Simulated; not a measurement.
| atom | x (Å) | y (Å) | z (Å) |
| --- | --- | --- | --- |
| C | 0.4294 | 0.9268 | 0.2775 |
| C | 0.2550 | -0.6832 | 1.0267 |
| C | 0.6674 | -0.3466 | -0.2787 |
| B | -0.0246 | 0.6502 | 1.7021 |

Geometry: PBE0-D3(BJ)/def2-SVP.

Method: isolated molecule in a Gaussian basis; Kohn-Sham density functional theory, functional PBE0.

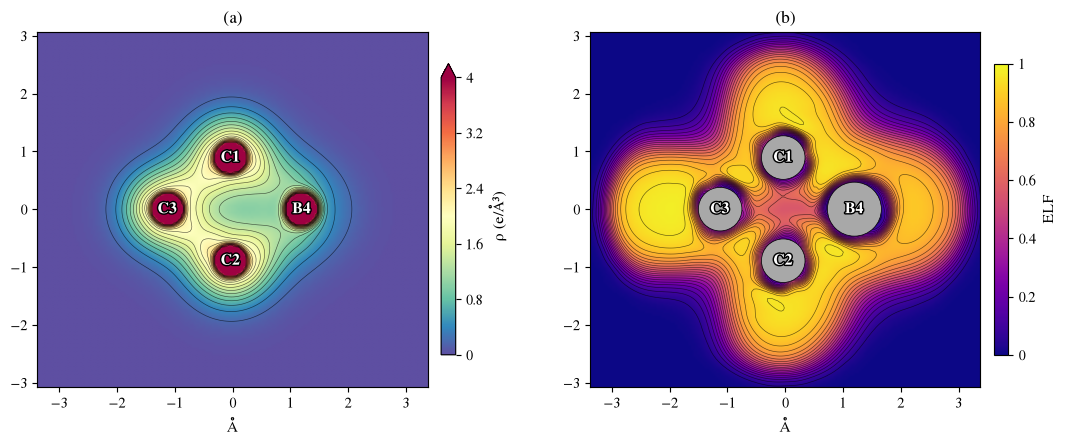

C$_{3}$B (charge +1). (a) electron density; (b) ELF on the molecular plane. Grey discs cover the atomic cores in the ELF map.

### What do the fields say about this system?

- The section cuts through C and B sites.
- C–C (1.41 Å): the density is about 1.9 e/Å³ at the midpoint; the ELF peaks at about 0.90 between the atoms, as expected for localised, covalent bonding.
- C–B (1.52 Å): ρ is about 1.4 e/Å³ halfway; the ELF peaks at about 0.90 between the atoms, as expected for a covalent bond.
- The ELF also peaks beside C2, B4, C3 and C1, away from the bonds: lone-pair regions.

Timing: the run behind this (4 atoms in its input) took 11 s of wall time on one thread of AMD EPYC (Zen 3). The command was `dft run input.yaml --threads 1 --pin off --max-ram 2610MiB --events-out events.jsonl --progress --plain --runs-dir runs`. The host was shared, so the time is rough. The program was a development build.
